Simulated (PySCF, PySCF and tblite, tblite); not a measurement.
# C7H11F: conformers and averaged spectra

Which conformers does C7H11F (`C=C1CCCC[C@H]1F`) populate, and what do their averaged NMR parameters look like?

Computed with tblite 0.8.0 (tight binding) and PySCF 2.14.0 (DFT, with response routines of our own); each step states its level. Atoms count from 0 throughout.

### Step 1. The starting structure

19 atoms, charge 0, multiplicity 1; geometry from: MMFF94s geometry.

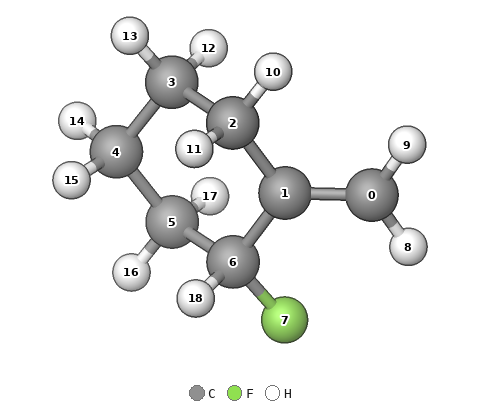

The starting geometry (carbon grey, fluorine green, hydrogen white), atoms numbered.

### Step 2. GFN2-xTB relaxation, conformer 1

Job settings and geometry (Å):

```
{"job": {"xc": "GFN2-xTB", "basis": "xTB", "kind": "relax"}, "charge": 0, "multiplicity": 1}
C      2.393200     0.471400    -0.306400
C      1.133100     0.291800     0.147900
C      0.124200     1.390600     0.192500
C     -1.166300     0.981400    -0.543200
C     -1.709000    -0.357800    -0.000900
C     -0.651200    -1.453800    -0.064400
C      0.633700    -1.040100     0.660400
F      1.560800    -2.027100     0.487500
H      3.106800    -0.345500    -0.327100
H      2.716900     1.437200    -0.668700
H      0.500700     2.309500    -0.270800
H     -0.118800     1.631400     1.236300
H     -0.971400     0.884800    -1.600100
H     -1.922800     1.752500    -0.419000
H     -2.584300    -0.649000    -0.595500
H     -2.050600    -0.226100     1.038900
H     -1.036900    -2.373000     0.384100
H     -0.414600    -1.700600    -1.106900
H      0.446700    -0.968400     1.747800
```

Run with:

```
OMP_NUM_THREADS=1 python ens_run.py task.json out
```

This one command runs the whole study; its stages follow in the order run.

Log:

```text
step      E/eV     max force
  0    -689.04259    1.793
  1    -689.07271    1.433
  2    -689.09088    0.170
  3    -689.09410    0.185
  4    -689.09877    0.103
  5    -689.10026    0.097
  6    -689.10195    0.094
  7    -689.10282    0.090
  8    -689.10382    0.071
  9    -689.10458    0.077
 10    -689.10542    0.071
 11    -689.10642    0.083
 12    -689.10766    0.083
 13    -689.10892    0.077
 14    -689.11002    0.077
 15    -689.11098    0.079
 16    -689.11182    0.089
 17    -689.11240    0.065
 18    -689.11269    0.041
 19    -689.11288    0.035
 20    -689.11288    0.035
 21    -689.11296    0.028
 22    -689.11317    0.037
 23    -689.11324    0.030
 24    -689.11334    0.040
 25    -689.11350    0.039
 26    -689.11357    0.026
 27    -689.11366    0.025
 28    -689.11373    0.018
 29    -689.11380    0.020
 30    -689.11387    0.020
 31    -689.11393    0.024
 32    -689.11398    0.019
 33    -689.11403    0.015
 34    -689.11408    0.016
 35    -689.11412    0.017
 36    -689.11416    0.017
 37    -689.11422    0.022
 38    -689.11431    0.029
 39    -689.11442    0.029
 40    -689.11452    0.020
 41    -689.11458    0.021
 42    -689.11462    0.021
 43    -689.11468    0.022
 44    -689.11474    0.020
 45    -689.11480    0.015
 46    -689.11485    0.015
 47    -689.11489    0.016
 48    -689.11493    0.016
 49    -689.11496    0.013
 50    -689.11498    0.010
 51    -689.11501    0.010
 52    -689.11503    0.014
 53    -689.11506    0.014
 54    -689.11507    0.009
 55    -689.11509    0.007
 56    -689.11509    0.006
 57    -689.11510    0.006
 58    -689.11510    0.004
```

Relaxing gained 0.073 eV and moved the atoms by 0.07 Å on average (rms).

**GFN2-xTB relaxation, conformer 2**

Job settings and geometry (Å):

```
{"job": {"xc": "GFN2-xTB", "basis": "xTB", "kind": "relax"}, "charge": 0, "multiplicity": 1}
C      2.432400    -0.134600    -0.424700
C      1.178300    -0.101100     0.080200
C      0.338200    -1.345900     0.209300
C     -1.027200    -1.123700    -0.478800
C     -1.729000     0.125700     0.049600
C     -0.840100     1.362800    -0.095100
C      0.521400     1.160600     0.577800
F      0.323100     1.075100     1.931800
H      3.032300     0.764600    -0.499500
H      2.869600    -1.058000    -0.767600
H      0.176600    -1.574800     1.266400
H      0.819500    -2.215900    -0.239500
H     -1.669900    -2.003100    -0.284100
H     -0.882900    -1.052600    -1.558700
H     -2.006000    -0.003200     1.097000
H     -2.662000     0.284400    -0.501400
H     -0.689700     1.596800    -1.152100
H     -1.346500     2.213500     0.364600
H      1.152200     2.038700     0.417400
```

Log:

```text
step      E/eV     max force
  0    -689.02053    1.684
  1    -689.04848    1.458
  2    -689.06678    0.209
  3    -689.07062    0.213
  4    -689.07614    0.170
  5    -689.07828    0.106
  6    -689.08057    0.100
  7    -689.08173    0.100
  8    -689.08284    0.075
  9    -689.08372    0.080
 10    -689.08465    0.076
 11    -689.08564    0.080
 12    -689.08678    0.080
 13    -689.08795    0.082
 14    -689.08902    0.067
 15    -689.08992    0.088
 16    -689.09071    0.081
 17    -689.09132    0.055
 18    -689.09172    0.047
 19    -689.09197    0.045
 20    -689.09215    0.037
 21    -689.09215    0.037
 22    -689.09223    0.029
 23    -689.09236    0.031
 24    -689.09241    0.027
 25    -689.09252    0.039
 26    -689.09268    0.044
 27    -689.09276    0.030
 28    -689.09287    0.027
 29    -689.09295    0.028
 30    -689.09303    0.020
 31    -689.09308    0.017
 32    -689.09313    0.014
 33    -689.09316    0.013
 34    -689.09318    0.011
 35    -689.09320    0.015
 36    -689.09323    0.014
 37    -689.09326    0.012
 38    -689.09328    0.012
 39    -689.09331    0.014
 40    -689.09335    0.017
 41    -689.09340    0.018
 42    -689.09344    0.015
 43    -689.09346    0.015
 44    -689.09349    0.011
 45    -689.09351    0.013
 46    -689.09353    0.012
 47    -689.09355    0.013
 48    -689.09357    0.013
 49    -689.09359    0.014
 50    -689.09362    0.017
 51    -689.09365    0.012
 52    -689.09366    0.010
 53    -689.09368    0.009
 54    -689.09369    0.012
 55    -689.09371    0.012
 56    -689.09372    0.009
 57    -689.09374    0.010
 58    -689.09375    0.011
 59    -689.09377    0.010
 60    -689.09378    0.009
 61    -689.09379    0.009
 62    -689.09380    0.008
 63    -689.09381    0.012
 64    -689.09382    0.012
 65    -689.09384    0.009
 66    -689.09384    0.005
 67    -689.09385    0.005
 68    -689.09385    0.004
 69    -689.09385    0.003
```

The energy fell by 0.073 eV, and the atoms moved 0.06 Å (root mean square).

### Step 3. DFT optimisation, start 1: PBE0-D3(BJ)/def2-SVP

Job settings and geometry (Å):

```
{"job": {"kind": "geom", "xc": "PBE0", "basis": "def2-SVP", "d3": "d3bj", "grid": 1, "maxiter": 40}, "charge": 0, "multiplicity": 1}
C      2.342283     0.444844    -0.354985
C      1.132763     0.295931     0.155676
C      0.103593     1.386712     0.223760
C     -1.154116     0.968790    -0.543193
C     -1.696154    -0.348359     0.003394
C     -0.633085    -1.437886    -0.086043
C      0.616334    -1.013468     0.687308
F      1.568677    -2.010410     0.593217
H      3.042595    -0.371272    -0.394041
H      2.676138     1.391192    -0.744988
H      0.511785     2.308952    -0.190980
H     -0.160961     1.570160     1.269454
H     -0.904862     0.848324    -1.599637
H     -1.912451     1.749643    -0.461660
H     -2.579283    -0.652103    -0.561422
H     -1.994154    -0.215475     1.046533
H     -1.005915    -2.380641     0.318430
H     -0.350664    -1.602382    -1.128208
H      0.387674    -0.923302     1.759923
```

Log:

```text
step      E/eV     max force
  0    -10136.71741   0.8926
  1    -10136.76971   0.1606
  2    -10136.77149   0.0432
  3    -10136.77167   0.0167
```

It took 2 min on 1 thread of Intel Xeon at 2.50GHz, shared host; peak memory 0.7 GiB.

Gain 0.054 eV; displacement 0.03 Å root mean square.

### Step 4. DFT optimisation, start 2: PBE0-D3(BJ)/def2-SVP

Job settings and geometry (Å):

```
{"job": {"kind": "geom", "xc": "PBE0", "basis": "def2-SVP", "d3": "d3bj", "grid": 1, "maxiter": 40}, "charge": 0, "multiplicity": 1}
C      2.374894    -0.119266    -0.453929
C      1.172361    -0.122623     0.095334
C      0.313186    -1.341631     0.240190
C     -1.014605    -1.122963    -0.491503
C     -1.715271     0.117239     0.053418
C     -0.828547     1.349909    -0.106691
C      0.515758     1.138390     0.589347
F      0.299464     1.043471     1.959601
H      2.957498     0.781713    -0.548894
H      2.826138    -1.022579    -0.827906
H      0.110135    -1.504982     1.302082
H      0.828830    -2.218745    -0.152577
H     -1.653055    -1.999270    -0.365207
H     -0.820480    -0.996124    -1.559599
H     -1.934547    -0.026168     1.113493
H     -2.660319     0.276463    -0.469348
H     -0.633784     1.541748    -1.163644
H     -1.318631     2.226250     0.321632
H      1.171171     2.008420     0.456740
```

Log:

```text
step      E/eV     max force
  0    -10136.69529   0.8017
  1    -10136.74489   0.1774
  2    -10136.74631   0.0221
```

It took 72 s on 1 thread of Intel Xeon at 2.50GHz, shared host; peak memory 0.7 GiB.

Gain 0.051 eV; displacement 0.04 Å root mean square.

### Step 5. Shieldings, conformer 1: PBE0/pcSseg-1 in chloroform

Job settings and geometry (Å):

```
{"job": {"xc": "PBE0", "basis": "pcSseg-1", "solvent": "chloroform", "kind": "nmr", "pop": true}, "charge": 0, "multiplicity": 1}
C      2.369425     0.440753    -0.331593
C      1.134436     0.297337     0.152835
C      0.104405     1.391414     0.201150
C     -1.173394     0.976178    -0.532291
C     -1.700541    -0.353487    -0.004234
C     -0.634605    -1.441423    -0.073188
C      0.628417    -1.022665     0.665075
F      1.579186    -2.008924     0.542741
H      3.062953    -0.402053    -0.351835
H      2.714663     1.403970    -0.716738
H      0.520446     2.319322    -0.218527
H     -0.147367     1.604121     1.257410
H     -0.951774     0.879744    -1.609078
H     -1.939966     1.761299    -0.434589
H     -2.592863    -0.667489    -0.567957
H     -2.027747    -0.226281     1.043533
H     -1.001949    -2.390413     0.347582
H     -0.353958    -1.633946    -1.122483
H      0.400432    -0.918208     1.744725
```

Log:

```text
coarse grid: 15512 points
cycle   1  E = -372.6167995856  dE =  9.208e-01  |g| = 5.393e-01  |ddm| = 3.809e+00
cycle   2  E = -372.5982723430  dE =  1.853e-02  |g| = 6.648e-01  |ddm| = 9.317e-01
cycle   3  E = -372.6766751379  dE = -7.840e-02  |g| = 6.934e-02  |ddm| = 5.184e-01
cycle   4  E = -372.6773617895  dE = -6.867e-04  |g| = 3.756e-02  |ddm| = 8.393e-02
cycle   5  E = -372.6776745687  dE = -3.128e-04  |g| = 8.446e-03  |ddm| = 3.815e-02
cycle   6  E = -372.6776887125  dE = -1.414e-05  |g| = 3.400e-03  |ddm| = 8.666e-03
cycle   7  E = -372.6776914349  dE = -2.722e-06  |g| = 4.339e-04  |ddm| = 2.713e-03
final grid: 149152 points
cycle   8  E = -372.7342716945  dE = -5.360e-05  |g| = 8.934e-03  |ddm| = 3.569e-02
cycle   9  E = -372.7342608274  dE =  1.087e-05  |g| = 1.158e-02  |ddm| = 1.805e-02
cycle  10  E = -372.7342916346  dE = -3.081e-05  |g| = 1.550e-03  |ddm| = 1.034e-02
cycle  11  E = -372.7342920919  dE = -4.573e-07  |g| = 3.450e-04  |ddm| = 1.422e-03
cycle  12  E = -372.7342921171  dE = -2.516e-08  |g| = 1.171e-04  |ddm| = 3.223e-04
cycle  13  E = -372.7342921200  dE = -2.851e-09  |g| = 3.387e-05  |ddm| = 1.173e-04
cycle  14  E = -372.7342921202  dE = -2.207e-10  |g| = 5.717e-06  |ddm| = 3.393e-05
converged SCF energy = -372.7342921202

GIAO shielding tensors (ppm)
atom      isotropic    diamagn.    paramagn.     s11        s22        s33       span
  0 C       73.701     250.334    -176.633    -28.747     88.341    161.510    190.257
  1 C       25.651     264.147    -238.496    -98.351     24.086    151.218    249.568
  2 C      148.232     245.456     -97.224    135.985    149.708    159.003     23.018
  3 C      154.687     246.776     -92.088    151.852    153.482    158.727      6.875
  4 C      158.150     247.573     -89.423    150.973    154.753    168.726     17.753
  5 C      147.240     247.938    -100.698    133.233    149.498    158.990     25.757
  6 C       90.553     242.628    -152.075     59.958     74.524    137.178     77.220
  7 F      387.330     472.869     -85.539    374.694    384.518    402.779     28.084
  8 H       25.894      30.358      -4.463     23.323     23.595     30.765      7.442
  9 H       26.021      29.930      -3.909     23.097     24.725     30.242      7.145
 10 H       28.917      30.640      -1.724     24.371     27.762     34.617     10.246
 11 H       29.229      29.560      -0.331     26.121     27.146     34.420      8.299
 12 H       30.093      30.403      -0.310     26.247     28.490     35.541      9.294
 13 H       29.625      29.060       0.565     24.720     27.620     36.536     11.816
 14 H       29.503      28.743       0.760     24.372     27.417     36.721     12.350
 15 H       29.862      30.004      -0.142     25.847     28.299     35.442      9.595
 16 H       29.161      29.243      -0.082     24.598     27.907     34.978     10.381
 17 H       29.960      30.528      -0.567     26.880     28.837     34.165      7.285
 18 H       26.442      29.446      -3.004     22.939     28.036     28.349      5.410
```

It took 73 s on 1 thread of Intel Xeon at 2.50GHz, shared host; peak memory 1.1 GiB.

In short: HOMO -7.20 eV, LUMO 0.28 eV; dipole 2.68 D.

### Step 6. Single-point energy, conformer 1: PBE0/def2-SVPD in chloroform

The job, as its differences from that of step 5:

```diff
@@ -1,2 +1,2 @@
-{"job": {"xc": "PBE0", "basis": "pcSseg-1", "solvent": "chloroform", "kind": "nmr", "pop": true}, "charge": 0, "multiplicity": 1}
+{"job": {"xc": "PBE0", "basis": "def2-SVPD", "solvent": "chloroform", "kind": "sp"}, "charge": 0, "multiplicity": 1}
 C      2.369425     0.440753    -0.331593
```

Log:

```text
coarse grid: 15512 points
cycle   1  E = -372.4166308862  dE =  8.465e-01  |g| = 5.051e-01  |ddm| = 7.562e+00
cycle   2  E = -372.3979465683  dE =  1.868e-02  |g| = 6.253e-01  |ddm| = 2.012e+00
cycle   3  E = -372.4726763615  dE = -7.473e-02  |g| = 6.929e-02  |ddm| = 8.688e-01
cycle   4  E = -372.4733615621  dE = -6.852e-04  |g| = 3.620e-02  |ddm| = 1.475e-01
cycle   5  E = -372.4736576135  dE = -2.961e-04  |g| = 8.016e-03  |ddm| = 8.050e-02
cycle   6  E = -372.4736705623  dE = -1.295e-05  |g| = 3.382e-03  |ddm| = 2.579e-02
cycle   7  E = -372.4736733459  dE = -2.784e-06  |g| = 4.055e-04  |ddm| = 6.436e-03
final grid: 149152 points
cycle   8  E = -372.5297387791  dE = -6.017e-05  |g| = 8.547e-03  |ddm| = 2.298e-01
cycle   9  E = -372.5297284526  dE =  1.033e-05  |g| = 1.108e-02  |ddm| = 3.416e-02
cycle  10  E = -372.5297572216  dE = -2.877e-05  |g| = 1.494e-03  |ddm| = 1.818e-02
cycle  11  E = -372.5297576732  dE = -4.517e-07  |g| = 3.405e-04  |ddm| = 3.287e-03
cycle  12  E = -372.5297576987  dE = -2.553e-08  |g| = 1.078e-04  |ddm| = 8.868e-04
cycle  13  E = -372.5297577012  dE = -2.459e-09  |g| = 4.060e-05  |ddm| = 2.700e-04
cycle  14  E = -372.5297577016  dE = -3.548e-10  |g| = 5.822e-06  |ddm| = 1.177e-04
converged SCF energy = -372.5297577016
```

Wall time 62 s (1 thread of Intel Xeon at 2.50GHz, shared host); peak memory 1 GiB.

Key values: HOMO -7.21 eV, LUMO 0.16 eV; dipole 2.86 D.

### Step 7. Shieldings, conformer 2: PBE0/pcSseg-1 in chloroform

Job settings and geometry (Å):

```
{"job": {"xc": "PBE0", "basis": "pcSseg-1", "solvent": "chloroform", "kind": "nmr", "pop": false}, "charge": 0, "multiplicity": 1}
C      2.398988    -0.105554    -0.445695
C      1.178102    -0.122177     0.094460
C      0.318776    -1.346909     0.221752
C     -1.032618    -1.133128    -0.466094
C     -1.722339     0.128573     0.042386
C     -0.823918     1.352813    -0.101649
C      0.514788     1.135620     0.585962
F      0.282425     1.007495     1.950876
H      2.977007     0.820848    -0.516457
H      2.862951    -1.017013    -0.834427
H      0.146349    -1.535412     1.295875
H      0.838998    -2.226794    -0.185363
H     -1.677517    -2.012479    -0.310777
H     -0.869213    -1.047861    -1.554355
H     -1.978213     0.003535     1.107896
H     -2.671422     0.291807    -0.492591
H     -0.628259     1.561533    -1.167680
H     -1.303287     2.249251     0.323236
H      1.178598     2.005106     0.445185
```

Log:

```text
coarse grid: 15512 points
cycle   1  E = -372.6147755550  dE =  9.058e-01  |g| = 5.456e-01  |ddm| = 3.814e+00
cycle   2  E = -372.5941909566  dE =  2.058e-02  |g| = 6.829e-01  |ddm| = 8.877e-01
cycle   3  E = -372.6756238428  dE = -8.143e-02  |g| = 6.551e-02  |ddm| = 4.966e-01
cycle   4  E = -372.6762614626  dE = -6.376e-04  |g| = 3.084e-02  |ddm| = 7.232e-02
cycle   5  E = -372.6764582002  dE = -1.967e-04  |g| = 6.634e-03  |ddm| = 3.166e-02
cycle   6  E = -372.6764656360  dE = -7.436e-06  |g| = 3.067e-03  |ddm| = 8.177e-03
final grid: 149152 points
cycle   7  E = -372.7336450060  dE = -4.409e-05  |g| = 1.088e-02  |ddm| = 3.672e-02
cycle   8  E = -372.7336100547  dE =  3.495e-05  |g| = 1.644e-02  |ddm| = 2.398e-02
cycle   9  E = -372.7336744515  dE = -6.440e-05  |g| = 1.809e-03  |ddm| = 1.438e-02
cycle  10  E = -372.7336752105  dE = -7.590e-07  |g| = 3.493e-04  |ddm| = 1.460e-03
cycle  11  E = -372.7336752386  dE = -2.808e-08  |g| = 9.777e-05  |ddm| = 3.446e-04
cycle  12  E = -372.7336752402  dE = -1.565e-09  |g| = 3.481e-05  |ddm| = 9.362e-05
cycle  13  E = -372.7336752404  dE = -1.937e-10  |g| = 6.212e-06  |ddm| = 3.270e-05
converged SCF energy = -372.7336752404

GIAO shielding tensors (ppm)
atom      isotropic    diamagn.    paramagn.     s11        s22        s33       span
  0 C       66.188     251.855    -185.667    -34.898     89.744    143.718    178.615
  1 C       26.688     262.746    -236.057    -96.700     16.862    159.904    256.604
  2 C      151.130     244.011     -92.882    141.036    151.638    160.715     19.679
  3 C      154.310     245.905     -91.595    150.477    154.145    158.307      7.830
  4 C      162.324     246.643     -84.318    154.547    159.088    173.339     18.793
  5 C      148.313     248.337    -100.024    139.723    148.895    156.322     16.600
  6 C       91.165     241.465    -150.300     65.819     74.194    133.482     67.662
  7 F      382.544     475.987     -93.443    331.644    388.654    427.334     95.690
  8 H       25.951      30.071      -4.120     22.670     24.736     30.448      7.778
  9 H       25.997      29.964      -3.967     23.014     24.699     30.277      7.263
 10 H       28.748      29.140      -0.391     25.892     27.096     33.257      7.365
 11 H       29.143      30.447      -1.304     24.728     27.782     34.919     10.190
 12 H       29.516      28.799       0.716     24.623     27.537     36.387     11.765
 13 H       30.011      30.106      -0.095     25.906     28.672     35.456      9.550
 14 H       29.473      29.795      -0.322     25.900     28.091     34.429      8.530
 15 H       29.805      28.783       1.023     24.703     27.653     37.059     12.356
 16 H       29.880      30.493      -0.613     26.638     27.892     35.109      8.471
 17 H       29.152      29.199      -0.047     24.834     27.213     35.410     10.576
 18 H       26.406      30.979      -4.572     23.905     25.332     29.983      6.078
```

It took 66 s on 1 thread of Intel Xeon at 2.50GHz, shared host; peak memory 1.2 GiB.

Key values: HOMO -7.39 eV, LUMO 0.13 eV; dipole 2.04 D.

### Step 8. Single-point energy, conformer 2: PBE0/def2-SVPD in chloroform

The job, as its differences from that of step 7:

```diff
@@ -1,2 +1,2 @@
-{"job": {"xc": "PBE0", "basis": "pcSseg-1", "solvent": "chloroform", "kind": "nmr", "pop": false}, "charge": 0, "multiplicity": 1}
+{"job": {"xc": "PBE0", "basis": "def2-SVPD", "solvent": "chloroform", "kind": "sp"}, "charge": 0, "multiplicity": 1}
 C      2.398988    -0.105554    -0.445695
```

Log:

```text
coarse grid: 15512 points
cycle   1  E = -372.4146847371  dE =  8.300e-01  |g| = 5.091e-01  |ddm| = 7.995e+00
cycle   2  E = -372.3934508886  dE =  2.123e-02  |g| = 6.426e-01  |ddm| = 1.872e+00
cycle   3  E = -372.4712867120  dE = -7.784e-02  |g| = 6.828e-02  |ddm| = 7.544e-01
cycle   4  E = -372.4719939969  dE = -7.073e-04  |g| = 3.065e-02  |ddm| = 1.462e-01
cycle   5  E = -372.4721963003  dE = -2.023e-04  |g| = 5.765e-03  |ddm| = 5.995e-02
cycle   6  E = -372.4722026880  dE = -6.388e-06  |g| = 2.172e-03  |ddm| = 2.370e-02
final grid: 149152 points
cycle   7  E = -372.5290125705  dE = -5.037e-05  |g| = 1.015e-02  |ddm| = 2.073e-01
cycle   8  E = -372.5289870862  dE =  2.548e-05  |g| = 1.467e-02  |ddm| = 4.014e-02
cycle   9  E = -372.5290380039  dE = -5.092e-05  |g| = 1.729e-03  |ddm| = 2.559e-02
cycle  10  E = -372.5290387007  dE = -6.968e-07  |g| = 3.464e-04  |ddm| = 3.629e-03
cycle  11  E = -372.5290387288  dE = -2.810e-08  |g| = 1.071e-04  |ddm| = 8.972e-04
cycle  12  E = -372.5290387309  dE = -2.097e-09  |g| = 4.022e-05  |ddm| = 2.295e-04
cycle  13  E = -372.5290387312  dE = -2.956e-10  |g| = 6.868e-06  |ddm| = 1.144e-04
converged SCF energy = -372.5290387312
```

Run time: 49 s. Hardware: 1 thread of Intel Xeon at 2.50GHz, shared host; peak memory 1 GiB.

In short: HOMO -7.40 eV, LUMO 0.05 eV; dipole 2.13 D.

(Part 1 of 3 ends here.)
